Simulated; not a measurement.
# Ligand exchange: C2H4ClF + GaH2I → C2H4ClI + GaH2F

Species: C2H4ClF (1-chloro-1-fluoroethane) `CC(F)Cl`, singlet; GaH2I `[GaH2][I]`, singlet; C2H4ClI `CC(Cl)I`, singlet; GaH2F `[F][GaH2]`, singlet. The partners trade F for I: C–F and Ga–I bonds give way to C–I and Ga–F.

Shapes, held fixed at every level: PBE0-D4/def2-TZVP. Programs: an electronic-structure code. The zero-point and thermal change to 298 K, harmonic and unscaled (PBE0-D4/def2-TZVP), is -2.9 kJ/mol.

| level | kind | ΔH(298 K) (kJ/mol) | less CCSD(T)/def2-TZVPP |
| --- | --- | --- | --- |
| HF/def2-TZVPP | Hartree–Fock | +57.2 | +33.9 |
| SPW92/def2-TZVPP | LDA | +38.2 | +14.9 |
| r2SCAN-D4/def2-TZVPP | meta-GGA | +33.9 | +10.6 |
| B3LYP-D4/def2-TZVPP | global hybrid | +27.9 | +4.6 |
| r2SCAN0-D4/def2-TZVPP | global hybrid | +40.6 | +17.3 |
| wB97M-V/def2-TZVPP | range-separated hybrid | +32.6 | +9.3 |
| MP2/def2-SVP | perturbation theory | +28.3 | +5.0 |
| CCSD(T)/def2-TZVPP | coupled cluster or CI | +23.3 | 0.0 |

The highest level, CCSD(T)/def2-TZVPP, gives ΔH(298 K) = +23.3 kJ/mol; the levels span +23.3 to +57.2. The column of differences is taken from that level and isn't an error. No measured value is set beside it here. For atoms past krypton def2 sets carry core potentials with scalar relativity. Relativity is left out for Ga unless named. Correlated rows may include outer-core shells of Ga, I, which these sets cover unevenly.

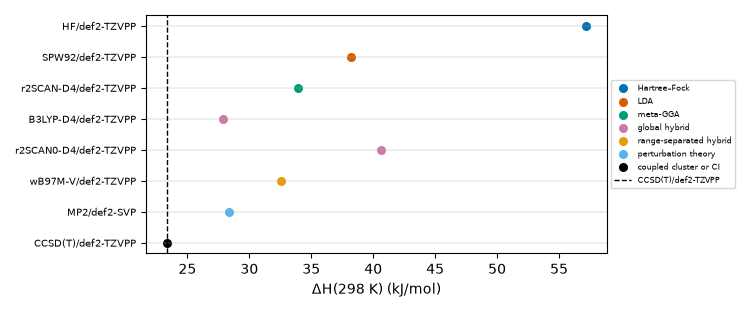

The values of the table, level by level.

Time and hardware: 32 timed runs behind this (inputs of 4 to 8 atoms) needed 0.6 s to 1.7 min of wall time each (median 3.5 s), on 2 to 4 threads (processor not recorded). Among them: CCSD(T)/def2-SVP single point (4 runs), 1.8 to 3.7 s each; r2SCAN0-D4/def2-TZVPP single point (4 runs), 2 to 4.3 s each; wB97M-V/def2-TZVPP single point (4 runs), 4.6 to 9.5 s each; PBE0-D4/def2-TZVP vibrational analysis (4 runs), 27 to 94 s each. This isn't a like-for-like benchmark. The program was a development build.
